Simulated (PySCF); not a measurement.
Se⁺: atomic calculation

Se⁺, configuration 1s2 2s2 2p6 3s2 3p6 3d10 4s2 4p2 5s1, multiplicity 2. Computed at this level: unrestricted PBE0, aug-cc-pwCVDZ-PP with ECP10, scalar-relativistic core potential (PySCF).

Summary:

- outcome: converged
- total energy (valence electrons, under a core potential): −372.282216 hartree
- ⟨S²⟩: 1.752
- ⟨L²⟩: 2.20
- SCF iterations: 8
- hardware: 1 CPU thread, shared host
- CPU time: 0.61 s (integrals apart)

Notes:

The driver held the occupations shell by shell, and empty p levels lie below the filled 5s. This is not the ground configuration of the species. ⟨S²⟩ is 1.75 where a pure state of this multiplicity has 0.75, so the determinant is spin-contaminated.

Input file:
```python
from pyscf import gto, scf, dft, mp, cc
mol = gto.M(atom="Se 0 0 0", charge=1, spin=1, symmetry="D2h",
            basis="aug-cc-pwCVDZ-PP",
            ecp="aug-cc-pwCVDZ-PP")
mf = dft.UKS(mol, xc="PBE0")
mf.irrep_nelec = {'Ag': (4, 5), 'B1g': (1, 1), 'B2g': (1, 1), 'B3g': (1, 1), 'B1u': (2, 1), 'B2u': (2, 1), 'B3u': (1, 1)}
mf.kernel()
```

The script is an equivalent of what the driver set up; the driver started from orbitals of its own, so the log can be shorter than this script's would be, and it computed the properties (radii, ⟨L²⟩, response) afterwards. It held the occupations shell by shell, which the script's counts by irreducible representation don't always enforce.

Log (extracts):
```
damping factor = 0
level_shift factor = 0
DIIS = <class 'pyscf.scf.diis.CDIIS'>
diis_start_cycle = 1
diis_space = 10
diis_damp = 0
SCF conv_tol = 1e-09
SCF conv_tol_grad = None
number electrons alpha = 12  beta = 11
XC functionals = PBE0
    C. Adamo and V. Barone.,  J. Chem. Phys. 110, 6158 (1999)
    M. Ernzerhof and G. E. Scuseria.,  J. Chem. Phys. 110, 5029 (1999)
cycle= 1 E= -372.281301851915  delta_E= -0.00817  |g|= 0.0458  |ddm|= 0.924
cycle= 2 E= -372.281748383345  delta_E= -0.000447  |g|= 0.039  |ddm|= 0.17
cycle= 3 E= -372.281995816298  delta_E= -0.000247  |g|= 0.00353  |ddm|= 0.0672
cycle= 4 E= -372.282144365974  delta_E= -0.000149  |g|= 0.00199  |ddm|= 0.063
cycle= 5 E= -372.28221524065  delta_E= -7.09e-05  |g|= 0.000337  |ddm|= 0.0734
cycle= 6 E= -372.282215964488  delta_E= -7.24e-07  |g|= 1.99e-05  |ddm|= 0.00759
cycle= 7 E= -372.282215965921  delta_E= -1.43e-09  |g|= 1.24e-06  |ddm|= 0.000283
cycle= 8 E= -372.282215965943  delta_E= -2.16e-11  |g|= 1.15e-07  |ddm|= 4.11e-05
converged SCF energy = -372.282215965943  <S^2> = 1.7523713  2S+1 = 2.8301034
```

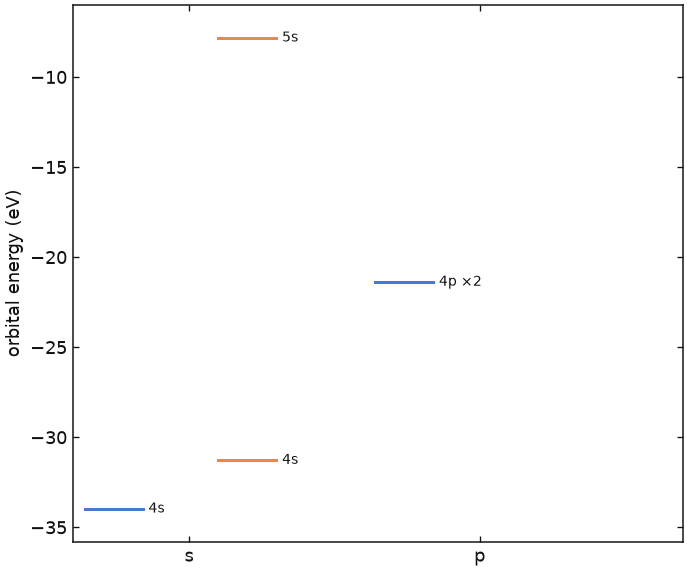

Figure 1. Orbital energies of the mean field, from the top down to −34.0 eV, by angular momentum, α spin at the left of each column and β at the right; ×n counts the orbitals under one label. Empty levels that the record names by l alone aren't drawn. The highest filled orbital is 5s β at −7.83 eV, the lowest empty one p α at −18.4 eV.
